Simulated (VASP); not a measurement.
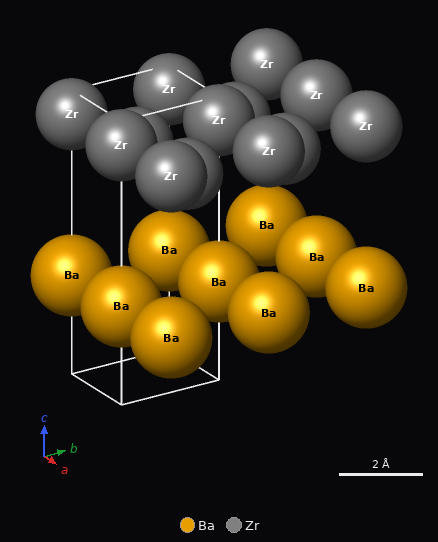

The structure as given in the input (spheres-only view of the cell of the calculation, repeated 2 × 2 × 1, seen slightly off an axis).

BaZr2: geometry relaxation (part 1 of 5)

- system: BaZr2 (3 atoms in the cell)
- method: Kohn-Sham DFT of a periodic cell, RPBE, VASP PAW PBE potentials, recommended (VASP 6.6.1)

The structure was built on a prototype by a generator; it need not be a known phase. The run did not end well.

### INCAR
```
SYSTEM = BaZr2
PREC = Accurate
ENCUT = 520
EDIFF = 1E-6
ISMEAR = 1
SIGMA = 0.1
LREAL = .FALSE.
LASPH = .TRUE.
NELM = 60
ALGO = Fast
ISIF = 2
LWAVE = .FALSE.
LCHARG = .FALSE.
GGA = RP
IBRION = 2
NSW = 40
EDIFFG = -0.02
```

### KPOINTS
```
regular mesh
0
G
  8 8 4
  0 0 0
```

### POSCAR
```
BaZr2
1.0
    3.6302143100      0.0000000000      0.0000000000
   -1.8151071600      3.1438578200      0.0000000000
    0.0000000000      0.0000000000      7.0483977000
Ba Zr
1 2
Direct
    0.0000000000      0.0000000000      0.3468882900
    0.6666666700      0.3333333300      0.8580759300
    0.0000000000      0.0000000000      0.9149023900
```

Hardware: 1 thread of AMD EPYC (Zen 3), 64 GiB of memory available, shared host.

Run as:
```bash
cat potpaw_PBE.64/Ba_sv/POTCAR potpaw_PBE.64/Zr_sv/POTCAR > POTCAR
mpirun -np 1 vasp_std > vasp.out
```

### OSZICAR
```
N       E                     dE             d eps       ncg     rms          rms(c)
DAV:   1     0.344952383176E+03    0.34495E+03   -0.17427E+04  1470   0.153E+03
DAV:   2     0.145283832318E+02   -0.33042E+03   -0.32307E+03  1669   0.423E+02
DAV:   3    -0.982948856727E+01   -0.24358E+02   -0.24050E+02  2596   0.948E+01
DAV:   4    -0.106368180572E+02   -0.80733E+00   -0.78667E+00  2028   0.153E+01
DAV:   5    -0.106626980422E+02   -0.25880E-01   -0.25536E-01  2232   0.224E+00    0.464E+01
RMM:   6    -0.958759021491E+01    0.10751E+01   -0.67850E+00  1694   0.888E+00    0.284E+01
RMM:   7    -0.966601022817E+01   -0.78420E-01   -0.26075E+00  1538   0.913E+00    0.123E+01
RMM:   8    -0.883201979215E+01    0.83399E+00   -0.45007E-01  1736   0.389E+00    0.952E-01
RMM:   9    -0.884019539970E+01   -0.81756E-02   -0.22574E-01  2119   0.175E+00    0.429E-01
RMM:  10    -0.884226727217E+01   -0.20719E-02   -0.36115E-02  2220   0.854E-01    0.381E-01
RMM:  11    -0.884297947728E+01   -0.71221E-03   -0.24430E-02  2284   0.619E-01    0.115E-01
RMM:  12    -0.884413958825E+01   -0.11601E-02   -0.12982E-02  2321   0.445E-01    0.123E-01
RMM:  13    -0.884504994022E+01   -0.91035E-03   -0.96137E-03  2340   0.363E-01    0.459E-02
RMM:  14    -0.884567022114E+01   -0.62028E-03   -0.63995E-03  2380   0.285E-01    0.623E-02
RMM:  15    -0.884612647672E+01   -0.45626E-03   -0.49448E-03  2334   0.233E-01    0.180E-02
RMM:  16    -0.884643597631E+01   -0.30950E-03   -0.32991E-03  2268   0.205E-01    0.391E-02
RMM:  17    -0.884672952898E+01   -0.29355E-03   -0.31203E-03  2231   0.177E-01    0.114E-02
RMM:  18    -0.884692786567E+01   -0.19834E-03   -0.21694E-03  2114   0.159E-01    0.780E-03
RMM:  19    -0.884712461344E+01   -0.19675E-03   -0.21310E-03  1975   0.140E-01    0.868E-03
RMM:  20    -0.884726401640E+01   -0.13940E-03   -0.15351E-03  1875   0.128E-01    0.122E-02
RMM:  21    -0.884740065632E+01   -0.13664E-03   -0.15321E-03  1902   0.119E-01    0.926E-03
RMM:  22    -0.884749816911E+01   -0.97513E-04   -0.11140E-03  1776   0.109E-01    0.854E-03
RMM:  23    -0.884760136323E+01   -0.10319E-03   -0.11600E-03  1659   0.999E-02    0.977E-03
RMM:  24    -0.884767598656E+01   -0.74623E-04   -0.86069E-04  1468   0.929E-02    0.112E-02
RMM:  25    -0.884775427872E+01   -0.78292E-04   -0.90426E-04  1547   0.882E-02    0.106E-02
RMM:  26    -0.884781221704E+01   -0.57938E-04   -0.68232E-04  1279   0.823E-02    0.117E-02
RMM:  27    -0.884787537617E+01   -0.63159E-04   -0.73017E-04  1190   0.778E-02    0.129E-02
RMM:  28    -0.884792123409E+01   -0.45858E-04   -0.55561E-04  1256   0.743E-02    0.132E-02
RMM:  29    -0.884797186868E+01   -0.50635E-04   -0.59863E-04  1191   0.707E-02    0.139E-02
RMM:  30    -0.884800935973E+01   -0.37491E-04   -0.46142E-04  1124   0.677E-02    0.145E-02
RMM:  31    -0.884805086485E+01   -0.41505E-04   -0.49992E-04  1091   0.648E-02    0.150E-02
RMM:  32    -0.884808242260E+01   -0.31558E-04   -0.39098E-04   938   0.621E-02    0.160E-02
RMM:  33    -0.884811753009E+01   -0.35107E-04   -0.42539E-04   900   0.598E-02    0.168E-02
RMM:  34    -0.884814343224E+01   -0.25902E-04   -0.33485E-04   936   0.580E-02    0.171E-02
RMM:  35    -0.884817307715E+01   -0.29645E-04   -0.36575E-04   881   0.559E-02    0.178E-02
RMM:  36    -0.884819558320E+01   -0.22506E-04   -0.29104E-04   858   0.542E-02    0.184E-02
RMM:  37    -0.884822097379E+01   -0.25391E-04   -0.31811E-04   869   0.524E-02    0.190E-02
RMM:  38    -0.884824047946E+01   -0.19506E-04   -0.25544E-04   825   0.508E-02    0.196E-02
RMM:  39    -0.884826247439E+01   -0.21995E-04   -0.27900E-04   825   0.493E-02    0.202E-02
RMM:  40    -0.884827935761E+01   -0.16883E-04   -0.22590E-04   831   0.479E-02    0.208E-02
RMM:  41    -0.884829848506E+01   -0.19127E-04   -0.24641E-04   806   0.464E-02    0.213E-02
RMM:  42    -0.884831327334E+01   -0.14788E-04   -0.20093E-04   822   0.452E-02    0.218E-02
RMM:  43    -0.884832996260E+01   -0.16689E-04   -0.21887E-04   781   0.439E-02    0.222E-02
RMM:  44    -0.884834290544E+01   -0.12943E-04   -0.17964E-04   822   0.428E-02    0.226E-02
RMM:  45    -0.884835765195E+01   -0.14747E-04   -0.19563E-04   789   0.416E-02    0.231E-02
RMM:  46    -0.884836913818E+01   -0.11486E-04   -0.16125E-04   778   0.406E-02    0.235E-02
RMM:  47    -0.884838218215E+01   -0.13044E-04   -0.17574E-04   784   0.395E-02    0.239E-02
RMM:  48    -0.884839227504E+01   -0.10093E-04   -0.14531E-04   783   0.385E-02    0.242E-02
RMM:  49    -0.884840386074E+01   -0.11586E-04   -0.15848E-04   781   0.375E-02    0.246E-02
RMM:  50    -0.884841289127E+01   -0.90305E-05   -0.13140E-04   766   0.366E-02    0.249E-02
RMM:  51    -0.884842301065E+01   -0.10119E-04   -0.14331E-04   842   0.358E-02    0.252E-02
RMM:  52    -0.884843127275E+01   -0.82621E-05   -0.11920E-04   758   0.347E-02    0.256E-02
RMM:  53    -0.884844044885E+01   -0.91761E-05   -0.13014E-04   766   0.339E-02    0.259E-02
RMM:  54    -0.884844766763E+01   -0.72188E-05   -0.10844E-04   745   0.331E-02    0.262E-02
RMM:  55    -0.884845591212E+01   -0.82445E-05   -0.11846E-04   744   0.324E-02    0.265E-02
RMM:  56    -0.884846195904E+01   -0.60469E-05   -0.98819E-05   820   0.318E-02    0.267E-02
RMM:  57    -0.884846901333E+01   -0.70543E-05   -0.10801E-04   826   0.312E-02    0.268E-02
RMM:  58    -0.884847345284E+01   -0.44395E-05   -0.89971E-05  1050   0.310E-02    0.263E-02
RMM:  59    -0.884847883943E+01   -0.53866E-05   -0.98493E-05   960   0.303E-02    0.258E-02
RMM:  60    -0.884848294900E+01   -0.41096E-05   -0.82118E-05  1041   0.295E-02
   1 F= -.88484829E+01 E0= -.88477217E+01  d E =-.884848E+01
       N       E                     dE             d eps       ncg     rms          rms(c)
DAV:   1    -0.860868484018E+01    0.23979E+00   -0.92932E+02  1510   0.243E+02    0.164E+01
RMM:   2    -0.114765914608E+02   -0.28679E+01   -0.42683E+01  1622   0.453E+01    0.150E+01
RMM:   3    -0.116199439878E+02   -0.14335E+00   -0.66149E+00  1908   0.158E+01    0.105E+01
RMM:   4    -0.117986525094E+02   -0.17871E+00   -0.15628E+00  2141   0.660E+00    0.112E+00
RMM:   5    -0.118410445140E+02   -0.42392E-01   -0.80155E-01  2298   0.379E+00    0.462E-01
RMM:   6    -0.118753007914E+02   -0.34256E-01   -0.35264E-01  2443   0.226E+00    0.371E-01
RMM:   7    -0.118966512154E+02   -0.21350E-01   -0.21060E-01  2478   0.154E+00    0.324E-01
RMM:   8    -0.119093892182E+02   -0.12738E-01   -0.13053E-01  2426   0.119E+00    0.283E-01
RMM:   9    -0.119182915063E+02   -0.89023E-02   -0.93099E-02  2289   0.983E-01    0.151E-01
RMM:  10    -0.119252546133E+02   -0.69631E-02   -0.69052E-02  2398   0.746E-01    0.813E-02
RMM:  11    -0.119306663452E+02   -0.54117E-02   -0.53758E-02  2371   0.614E-01    0.664E-02
RMM:  12    -0.119398412988E+02   -0.91750E-02   -0.53534E-02  2364   0.510E-01    0.174E-01
RMM:  13    -0.119492105504E+02   -0.93693E-02   -0.81895E-02  2463   0.425E-01    0.248E-01
RMM:  14    -0.119578716041E+02   -0.86611E-02   -0.77836E-02  2369   0.368E-01    0.319E-01
RMM:  15    -0.119648565982E+02   -0.69850E-02   -0.66023E-02  2309   0.311E-01    0.364E-01
RMM:  16    -0.119702253398E+02   -0.53687E-02   -0.52231E-02  2222   0.266E-01    0.385E-01
RMM:  17    -0.119740111813E+02   -0.37858E-02   -0.42183E-02  2182   0.228E-01    0.389E-01
RMM:  18    -0.119749192047E+02   -0.90802E-03   -0.32212E-02  2227   0.231E-01    0.340E-01
RMM:  19    -0.119751190499E+02   -0.19985E-03   -0.25634E-02  2260   0.227E-01    0.278E-01
RMM:  20    -0.119774673868E+02   -0.23483E-02   -0.20985E-02  2284   0.163E-01    0.295E-01
RMM:  21    -0.119782264284E+02   -0.75904E-03   -0.16818E-02  2238   0.155E-01    0.267E-01
RMM:  22    -0.119778482174E+02    0.37821E-03   -0.14473E-02  2360   0.187E-01    0.197E-01
RMM:  23    -0.119783225250E+02   -0.47431E-03   -0.11245E-02  2268   0.141E-01    0.173E-01
RMM:  24    -0.119787177774E+02   -0.39525E-03   -0.94367E-03  2246   0.127E-01    0.151E-01
RMM:  25    -0.119795066306E+02   -0.78885E-03   -0.74780E-03  2212   0.100E-01    0.150E-01
RMM:  26    -0.119807008832E+02   -0.11943E-02   -0.69374E-03  2189   0.103E-01    0.172E-01
RMM:  27    -0.119809608033E+02   -0.25992E-03   -0.54442E-03  2059   0.851E-02    0.157E-01
RMM:  28    -0.119812283637E+02   -0.26756E-03   -0.48192E-03  2056   0.723E-02    0.146E-01
RMM:  29    -0.119814610614E+02   -0.23270E-03   -0.39360E-03  1964   0.628E-02    0.138E-01
RMM:  30    -0.119818204289E+02   -0.35937E-03   -0.35557E-03  1666   0.511E-02    0.141E-01
RMM:  31    -0.119816765825E+02    0.14385E-03   -0.30065E-03  2148   0.889E-02    0.109E-01
RMM:  32    -0.119814880063E+02    0.18858E-03   -0.32141E-03  2534   0.130E-01    0.491E-02
RMM:  33    -0.119816472171E+02   -0.15921E-03   -0.24120E-03  2099   0.771E-02    0.327E-02
RMM:  34    -0.119818360436E+02   -0.18883E-03   -0.19414E-03  1504   0.443E-02    0.322E-02
RMM:  35    -0.119819904952E+02   -0.15445E-03   -0.16591E-03  1552   0.418E-02    0.236E-02
RMM:  36    -0.119821344038E+02   -0.14391E-03   -0.15194E-03  1480   0.383E-02    0.174E-02
RMM:  37    -0.119822590125E+02   -0.12461E-03   -0.12936E-03  1296   0.300E-02    0.122E-02
RMM:  38    -0.119823765303E+02   -0.11752E-03   -0.12061E-03  1415   0.324E-02    0.108E-02
RMM:  39    -0.119824784706E+02   -0.10194E-03   -0.10407E-03  1276   0.267E-02    0.122E-02
RMM:  40    -0.119825711848E+02   -0.92714E-04   -0.96403E-04  1180   0.227E-02    0.115E-02
RMM:  41    -0.119826483841E+02   -0.77199E-04   -0.84700E-04  1212   0.234E-02    0.688E-03
RMM:  42    -0.119827236254E+02   -0.75241E-04   -0.79271E-04  1108   0.192E-02    0.539E-03
RMM:  43    -0.119827900565E+02   -0.66431E-04   -0.70007E-04  1176   0.182E-02    0.367E-03
RMM:  44    -0.119828532814E+02   -0.63225E-04   -0.65901E-04   936   0.165E-02    0.304E-03
RMM:  45    -0.119829087771E+02   -0.55496E-04   -0.57977E-04   737   0.148E-02    0.295E-03
RMM:  46    -0.119829610168E+02   -0.52240E-04   -0.54630E-04   608   0.138E-02    0.312E-03
RMM:  47    -0.119830066461E+02   -0.45629E-04   -0.48061E-04   977   0.162E-02    0.212E-03
RMM:  48    -0.119830503459E+02   -0.43700E-04   -0.45660E-04   779   0.128E-02    0.156E-03
RMM:  49    -0.119830887084E+02   -0.38363E-04   -0.40234E-04   914   0.127E-02    0.130E-03
RMM:  50    -0.119831253859E+02   -0.36677E-04   -0.38420E-04   553   0.115E-02    0.140E-03
RMM:  51    -0.119831575930E+02   -0.32207E-04   -0.33789E-04   511   0.111E-02    0.133E-03
RMM:  52    -0.119831884921E+02   -0.30899E-04   -0.32451E-04   890   0.113E-02    0.134E-03
RMM:  53    -0.119832154909E+02   -0.26999E-04   -0.28430E-04   560   0.106E-02    0.141E-03
RMM:  54    -0.119832416840E+02   -0.26193E-04   -0.27504E-04   467   0.100E-02    0.140E-03
RMM:  55    -0.119832645037E+02   -0.22820E-04   -0.24039E-04   479   0.980E-03    0.155E-03
RMM:  56    -0.119832867576E+02   -0.22254E-04   -0.23410E-04   482   0.960E-03    0.159E-03
RMM:  57    -0.119833060514E+02   -0.19294E-04   -0.20367E-04   722   0.957E-03    0.149E-03
RMM:  58    -0.119833250340E+02   -0.18983E-04   -0.19998E-04   509   0.884E-03    0.163E-03
RMM:  59    -0.119833413922E+02   -0.16358E-04   -0.17317E-04   483   0.848E-03    0.171E-03
RMM:  60    -0.119833576112E+02   -0.16219E-04   -0.17133E-04   455   0.823E-03
   2 F= -.11983358E+02 E0= -.11983884E+02  d E =-.313487E+01
       N       E                     dE             d eps       ncg     rms          rms(c)
DAV:   1    -0.110523423181E+02    0.93100E+00   -0.47642E+02  1500   0.187E+02    0.813E+00
RMM:   2    -0.129488487973E+02   -0.18965E+01   -0.21133E+01  1628   0.347E+01    0.694E+00
RMM:   3    -0.130622384684E+02   -0.11339E+00   -0.38289E+00  1870   0.116E+01    0.503E+00
RMM:   4    -0.131491473464E+02   -0.86909E-01   -0.10172E+00  2002   0.517E+00    0.117E+00
RMM:   5    -0.131711874057E+02   -0.22040E-01   -0.44970E-01  2228   0.268E+00    0.307E-01
RMM:   6    -0.131948146978E+02   -0.23627E-01   -0.23125E-01  2381   0.152E+00    0.220E-01
RMM:   7    -0.132061197733E+02   -0.11305E-01   -0.11178E-01  2450   0.972E-01    0.187E-01
RMM:   8    -0.132133973691E+02   -0.72776E-02   -0.68617E-02  2400   0.717E-01    0.117E-01
RMM:   9    -0.132187255568E+02   -0.53282E-02   -0.48293E-02  2338   0.582E-01    0.765E-02
RMM:  10    -0.132221917456E+02   -0.34662E-02   -0.32700E-02  2351   0.463E-01    0.340E-02
RMM:  11    -0.132247967156E+02   -0.26050E-02   -0.24487E-02  2444   0.353E-01    0.330E-02
RMM:  12    -0.132266596758E+02   -0.18630E-02   -0.17287E-02  2383   0.276E-01    0.528E-02
RMM:  13    -0.132279983728E+02   -0.13387E-02   -0.12562E-02  2216   0.222E-01    0.696E-02
RMM:  14    -0.132289254739E+02   -0.92710E-03   -0.88067E-03  2169   0.181E-01    0.838E-02
RMM:  15    -0.132295688708E+02   -0.64340E-03   -0.64446E-03  2161   0.151E-01    0.861E-02
RMM:  16    -0.132299556045E+02   -0.38673E-03   -0.44843E-03  2089   0.125E-01    0.884E-02
RMM:  17    -0.132303024840E+02   -0.34688E-03   -0.33322E-03  1922   0.103E-01    0.949E-02
RMM:  18    -0.132305367201E+02   -0.23424E-03   -0.23425E-03  1940   0.863E-02    0.989E-02
RMM:  19    -0.132307182859E+02   -0.18157E-03   -0.18289E-03  1807   0.726E-02    0.103E-01
RMM:  20    -0.132308381412E+02   -0.11986E-03   -0.13430E-03  1924   0.641E-02    0.990E-02
RMM:  21    -0.132309475988E+02   -0.10946E-03   -0.11269E-03  1930   0.585E-02    0.948E-02
RMM:  22    -0.132309834132E+02   -0.35814E-04   -0.80834E-04  1584   0.478E-02    0.948E-02
RMM:  23    -0.132310364821E+02   -0.53069E-04   -0.69984E-04  1582   0.414E-02    0.939E-02
RMM:  24    -0.132310918923E+02   -0.55410E-04   -0.54435E-04  1411   0.361E-02    0.956E-02
RMM:  25    -0.132311260960E+02   -0.34204E-04   -0.49159E-04  1533   0.343E-02    0.925E-02
RMM:  26    -0.132311391309E+02   -0.13035E-04   -0.40881E-04  1634   0.334E-02    0.858E-02
RMM:  27    -0.132311609184E+02   -0.21787E-04   -0.37348E-04  1279   0.284E-02    0.825E-02
RMM:  28    -0.132311834353E+02   -0.22517E-04   -0.30813E-04  1214   0.249E-02    0.803E-02
RMM:  29    -0.132312025228E+02   -0.19087E-04   -0.26452E-04  1091   0.224E-02    0.784E-02
RMM:  30    -0.132311940323E+02    0.84904E-05   -0.23679E-04  1409   0.306E-02    0.663E-02
RMM:  31    -0.132311870563E+02    0.69760E-05   -0.22719E-04  1432   0.307E-02    0.542E-02
RMM:  32    -0.132311891638E+02   -0.21075E-05   -0.18479E-04  1318   0.261E-02    0.455E-02
RMM:  33    -0.132311819813E+02    0.71825E-05   -0.19657E-04  1693   0.352E-02    0.270E-02
RMM:  34    -0.132311871781E+02   -0.51969E-05   -0.16257E-04  1485   0.305E-02    0.140E-02
RMM:  35    -0.132311985185E+02   -0.11340E-04   -0.14748E-04  1297   0.236E-02    0.785E-03
RMM:  36    -0.132312086704E+02   -0.10152E-04   -0.11421E-04  1156   0.168E-02    0.660E-03
RMM:  37    -0.132312184400E+02   -0.97696E-05   -0.11045E-04  1111   0.158E-02    0.530E-03
RMM:  38    -0.132312264908E+02   -0.80508E-05   -0.90351E-05  1044   0.141E-02    0.475E-03
RMM:  39    -0.132312345831E+02   -0.80923E-05   -0.88975E-05   660   0.122E-02    0.417E-03
RMM:  40    -0.132312411922E+02   -0.66091E-05   -0.73317E-05   820   0.119E-02    0.336E-03
RMM:  41    -0.132312479420E+02   -0.67498E-05   -0.73755E-05   572   0.107E-02    0.308E-03
RMM:  42    -0.132312534334E+02   -0.54914E-05   -0.60835E-05   553   0.103E-02    0.282E-03
RMM:  43    -0.132312590860E+02   -0.56526E-05   -0.62085E-05   544   0.989E-03    0.210E-03
RMM:  44    -0.132312636531E+02   -0.45672E-05   -0.51084E-05   761   0.995E-03    0.111E-03
RMM:  45    -0.132312684309E+02   -0.47778E-05   -0.52746E-05   526   0.915E-03    0.792E-04
RMM:  46    -0.132312722765E+02   -0.38456E-05   -0.43123E-05   457   0.880E-03    0.713E-04
RMM:  47    -0.132312763403E+02   -0.40638E-05   -0.45035E-05   439   0.862E-03    0.880E-04
RMM:  48    -0.132312795863E+02   -0.32460E-05   -0.36722E-05   417   0.830E-03    0.856E-04
RMM:  49    -0.132312830330E+02   -0.34468E-05   -0.38667E-05   440   0.810E-03    0.507E-04
```

Run time: the RPBE relaxation behind this (3 atoms in its input) was stopped at its time limit after 25 min of wall time on one MPI rank of AMD EPYC 7R13 (Zen 3). The machine was shared with other jobs.
